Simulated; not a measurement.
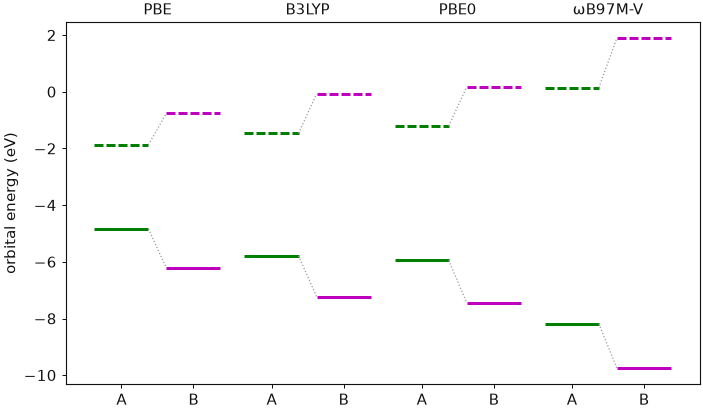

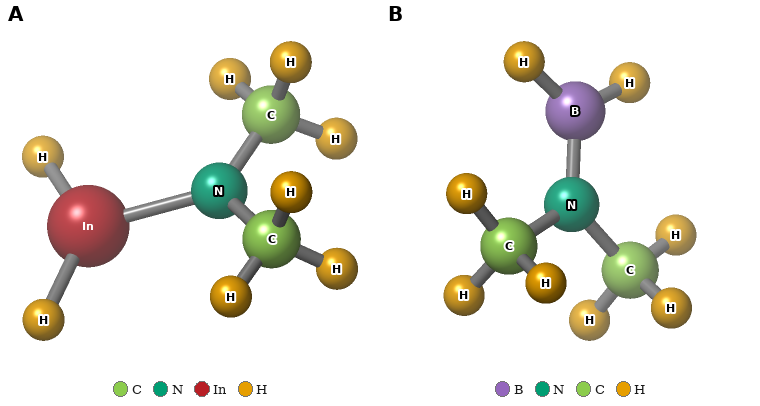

One change: A, C₂H₈InN (SMILES C[N](C)[InH2]), becomes B, C₂H₈BN (SMILES BN(C)C). InH₂ on N is replaced by BH₂. HOMO (solid) and LUMO (dashed) computed in def2-TZVPP at PBE0-D4/def2-TZVP geometries, both minima by their frequencies, gas phase. Empty levels above zero depend strongly on the basis.

What does the change do to HOMO and LUMO?

Answer. PBE: the HOMO falls by 1.38 eV, the LUMO rises by 1.11 eV, and the separation goes from 2.96 to 5.46 eV. B3LYP: the HOMO falls by 1.44 eV, the LUMO rises by 1.39 eV, and the separation goes from 4.32 to 7.15 eV. PBE0: the HOMO falls by 1.49 eV, the LUMO rises by 1.37 eV, and the separation goes from 4.74 to 7.60 eV. ωB97M-V: the HOMO falls by 1.56 eV, the LUMO rises by 1.75 eV, and the separation goes from 8.33 to 11.64 eV.

Do the functionals agree on the effect?

Answer. They agree on the direction for both levels; the HOMO shift lies between −1.56 and −1.38 eV and the LUMO shift between 1.11 and 1.75 eV, while the separations themselves differ by up to 6.2 eV between functionals.

Note: core potentials past krypton; spin-orbit coupling is left out, and with In it can shift these values.
